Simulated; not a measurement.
# PtC: crystal structure

PtC, hexagonal, space group P6₃/m (No. 176); a = 5.665 Å and c = 9.074 Å. This is the relaxed structure, by PBE.

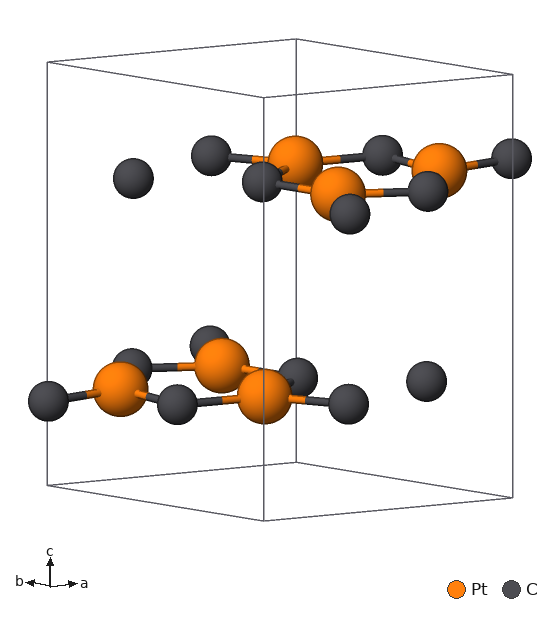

Thin lines mark the conventional cell. Atoms beyond the cell are drawn where they complete the neighbours of those inside.

Each Pt has three C neighbours, 1.90–1.98 Å away. Each C is bound to three Pt. The bonds drawn link the atoms into layers; none run from one layer to the next.

With 6 formula units in a cell of 252.2 Å³ the density is 8.18 g/cm³. The structure was constructed for the calculation and doesn't come from an experiment.

Cost of the run (cell relaxation, PBE, PtC, 12 atoms, k-mesh 9×9×4, cutoff 420 eV): 2.3 min of wall time on 4 threads of Intel Xeon Platinum 8259CL at 2.50GHz (Skylake/Cascade Lake), shared host.
